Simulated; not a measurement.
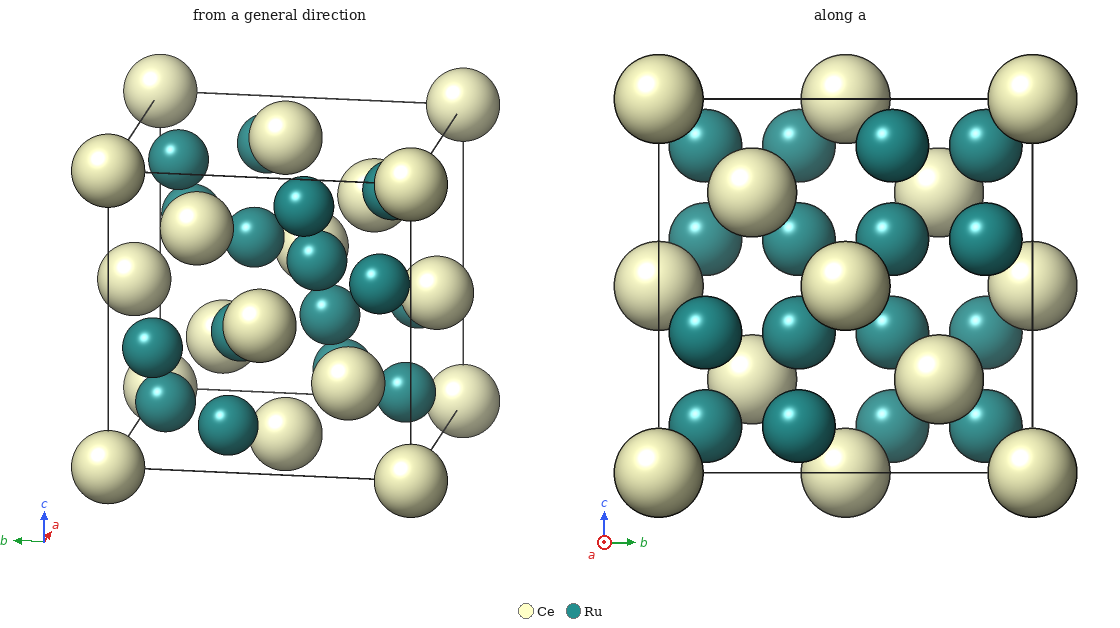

Structure drawing (spheres-only), viewed from a general direction and along the a axis. The wireframe shows the conventional unit cell.

Cell dimensions are a = 7.957 Å, b = 7.957 Å, c = 7.957 Å, α = 90.00°, β = 90.00°, γ = 90.00°.

> Formula?

CeRu₂. The cell holds 8 Ce, 16 Ru, counting shared atoms by their share.

> Lattice type?

Face-centred cubic.

> Space group?

Fd-3m (No. 227), with Ce on 8a and Ru on 16d.

> Give the prototype.

Cubic Laves phase (C15, MgCu₂ type).

The cell started as a structure type known for this compound. The cell was then strained or its atoms displaced on purpose. The program was used for an electronic-structure calculation on it.

At this level of theory the run's own cell isn't at rest (stretched, at -11 GPa), so its distances can differ from those at equilibrium, the more so the softer the solid.

Cost: the PBE+U single point behind this (6 atoms in its input) needed 12 s (wall time) on 4 threads of Arm Neoverse V2, with a peak memory of 0.69 GiB. The host was shared, and the program was a development build.
